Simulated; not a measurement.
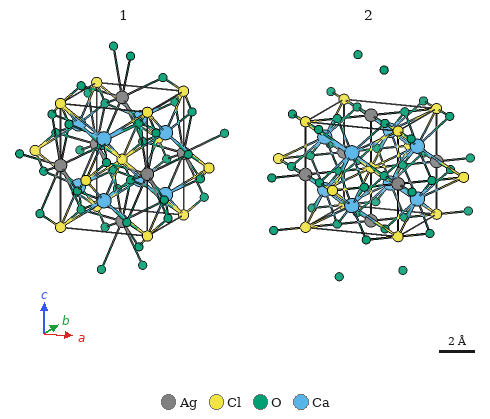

Two geometries of crystalline Ca2AgClO4 (set up in I-42m) (coarse preliminary run), drawn at one scale. One is the start of a relaxation, the other its converged end. Style: ball-and-stick. Shown: the conventional cell (2 times the calculation's cell), slightly off an axis. Lengths and directions refer to the drawn axes.

These are results of an electronic-structure code, DFT r2SCAN, scalar-relativistic, plane waves, PAW, not measurements. Settings: plane-wave cutoff 500 eV; k-point mesh 6 × 6 × 6; occupations gaussian; smearing width 0.1 eV; no spin polarisation; cell and atoms relaxed; force threshold 0.0325 eV/Å; at most 70 steps.

Which geometry has the lower energy?

Answer. Structure 2 is the relaxed one. Case: 2 Ca put on empty site 1 of 1 host cells, relaxed. Over 14 accepted moves (15 points after the start) the energy falls by 1154 meV per atom. Largest force component: 2.6 eV/Å at the start, 0.0035 eV/Å at the end. The pressure goes from 29.70 to 0.00 GPa. At 1 point the geometry stayed and the basis and grid were re-selected for the new cell (energy shift of 0.1 meV per atom at most each time). The largest moves relative to the cell, 1.01 Å, are those of O atoms. Cl and Ca and Ag stay in place. Cell: a = b 5.454 → 5.810 Å (+6.5 %), c 7.397 → 6.308 Å (−14.7 %). Volume −3.2 %. Near-neighbour distances that change, for instance: Ca–O 3.448 → 2.591 Å, Ag–O 3.048 → 3.730 Å, Ag–O 2.729 → 2.115 Å, Ca–Ca 3.698 → 3.154 Å. Among the angles between lasting bonds that change: Cl–O–Ca 118.1° → 91.4°, Ca–O–Ca 120.2° → 104.9°. The space group (tolerance 0.01 Å) goes from I-42m (No. 121) to I4/mmm (No. 139).

The r2SCAN cell relaxation behind this (8 atoms in its input) took 4.1 min on 2 threads of Arm Neoverse V2, with a peak memory of 0.68 GiB. Command: `dft run input.yaml --threads 2 --pin off --max-ram 5120MiB --backend cpu --events-out ev --progress --plain --runs-dir out`. The machine was shared, and the program was a development build.
